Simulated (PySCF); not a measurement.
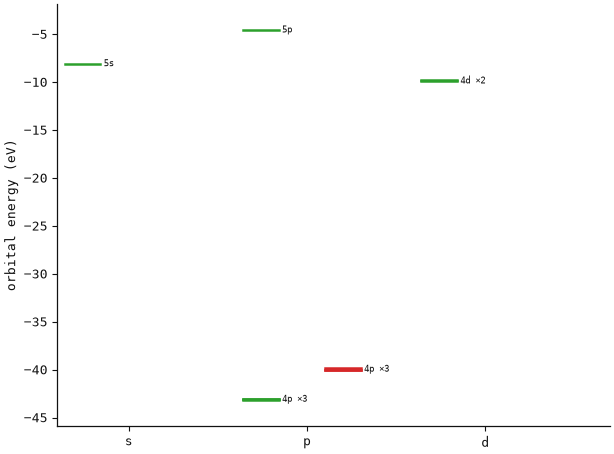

Orbital energies of the mean field, from the top down to −43.2 eV, by angular momentum, α spin at the left of each column and β at the right; ×n counts the orbitals under one label. The highest filled orbital is 5p α at −4.58 eV, the lowest empty one s β at −0.257 eV.

## Atomic calculation for Zr

- system: Zr, configuration 1s2 2s2 2p6 3s2 3p6 3d10 4s2 4p6 4d2 5s1 5p1, multiplicity 5.
- method: unrestricted HF, aug-cc-pwCVTZ-PP with ECP28, scalar-relativistic core potential (PySCF)

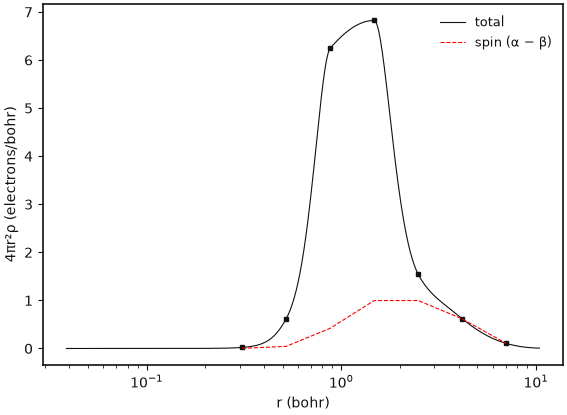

Spherically averaged radial density 4πr²ρ of the mean field (valence electrons alone, under a core potential) and its spin part; markers are the stored points, which are sparse, and the line is a monotone interpolation between them. The largest stored value is 6.82 electrons/bohr at r = 1.5 bohr. Root-mean-square radii of the shells: 4s 1.31, 4p 1.48, 4d 2.39, 5s 4.04, 5p 5.12 bohr.

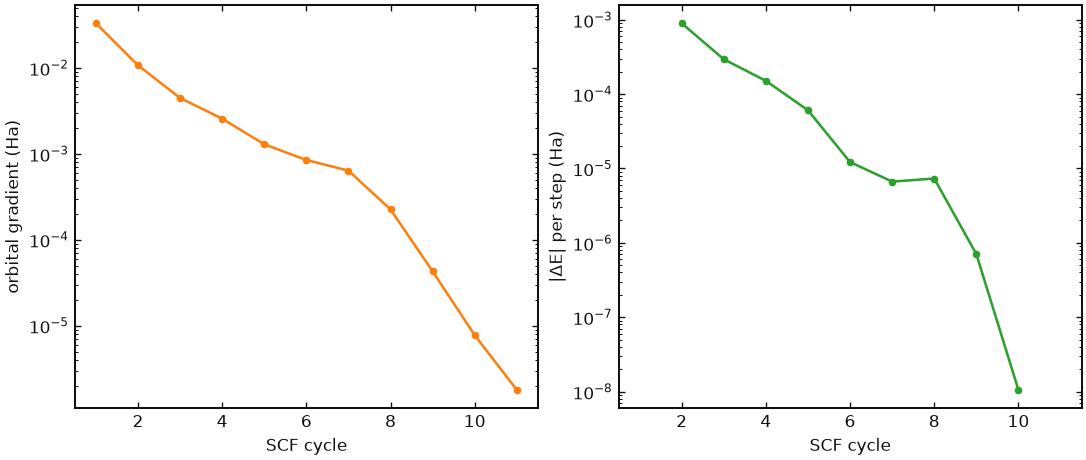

Convergence: orbital gradient and change of the energy from step to step (the smallest changes aren't drawn) against the SCF cycle. The residual falls at every step. It goes from 0.033 to 1.8×10⁻⁶ in 11 steps.

Input and output of the run follow.

## Input
```python
from pyscf import gto, scf, dft, mp, cc
mol = gto.M(atom="Zr 0 0 0", charge=0, spin=4, symmetry="D2h",
            basis="aug-cc-pwCVTZ-PP",
            ecp="aug-cc-pwCVTZ-PP")
mf = scf.UHF(mol)
mf.irrep_nelec = {'Ag': (3, 1), 'B1g': (1, 0), 'B1u': (1, 1), 'B2u': (2, 1), 'B3u': (1, 1)}
mf.kernel()
```

The script is an equivalent of what the driver set up; the driver started from orbitals of its own, so the log can be shorter than this script's would be, and it computed the properties (radii, ⟨L²⟩, response) afterwards. It held the occupations shell by shell, which the script's counts by irreducible representation don't always enforce.

## Log (extracts)
```
damping factor = 0
level_shift factor = 0
DIIS = <class 'pyscf.scf.diis.CDIIS'>
diis_start_cycle = 1
diis_space = 10
diis_damp = 0
SCF conv_tol = 1e-09
SCF conv_tol_grad = None
number electrons alpha = 8  beta = 4
cycle= 1 E= -46.2746244564911  delta_E= -0.00871  |g|= 0.033  |ddm|= 0.0831
cycle= 2 E= -46.2755216754159  delta_E= -0.000897  |g|= 0.0107  |ddm|= 0.0381
cycle= 3 E= -46.2758160123152  delta_E= -0.000294  |g|= 0.00446  |ddm|= 0.0323
cycle= 4 E= -46.2759670751997  delta_E= -0.000151  |g|= 0.00256  |ddm|= 0.0307
cycle= 5 E= -46.2760277571958  delta_E= -6.07e-05  |g|= 0.00129  |ddm|= 0.0248
cycle= 6 E= -46.2760399544649  delta_E= -1.22e-05  |g|= 0.000846  |ddm|= 0.0109
cycle= 7 E= -46.2760466125575  delta_E= -6.66e-06  |g|= 0.000636  |ddm|= 0.00786
cycle= 8 E= -46.2760539369135  delta_E= -7.32e-06  |g|= 0.000225  |ddm|= 0.0137
cycle= 9 E= -46.2760546434811  delta_E= -7.07e-07  |g|= 4.28e-05  |ddm|= 0.00517
cycle= 10 E= -46.2760546540056  delta_E= -1.05e-08  |g|= 7.73e-06  |ddm|= 0.00058
cycle= 11 E= -46.2760546541143  delta_E= -1.09e-10  |g|= 1.79e-06  |ddm|= 6.6e-05
converged SCF energy = -46.2760546541143  <S^2> = 6.0053431  2S+1 = 5.0021368
```

## Results in brief

```tsv
quantity	value
outcome	converged
total energy (valence electrons, under a core potential)	−46.276055 hartree
⟨S²⟩	6.005
⟨L²⟩	14.07
SCF iterations	11
hardware	1 CPU thread, shared host
CPU time	2.1 min (integrals apart)
```

## Notes

This is not the ground configuration of the species. ⟨L²⟩ departs from that of the intended term, so the determinant mixes terms. Limits: unstable response matrix: no polarizability.
